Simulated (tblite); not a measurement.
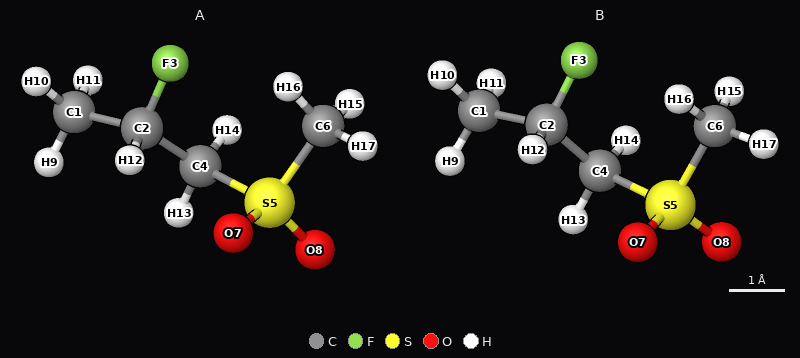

Two geometries of C4H9FO2S, drawn at one scale. One is the start of a relaxation, the other its converged end. The picture is a ball-and-stick view, seen at a tilt.

All numbers below come from GFN2-xTB geometry optimisation, gas phase in tblite. 

> Which geometry has the lower energy?

Structure A is the relaxed one. The energy falls by 12.3 kJ/mol in 92 geometry steps. The largest move after the best rigid fit is that of H15, 0.45 Å. Largest moves by element: H 0.45 Å, F 0.27 Å, O 0.23 Å, C 0.16 Å, S 0.07 Å. Some distances before and after: C4–S5 1.783 → 1.832 Å, C2–F3 1.357 → 1.389 Å, C4–H13 1.114 → 1.086 Å, S5–C6 1.785 → 1.809 Å. Among the angles between lasting bonds that change: O7–S5–O8 120.5° → 117.8°, C4–C2–H12 111.6° → 109.2°, F3–C2–H12 108.0° → 105.7°.
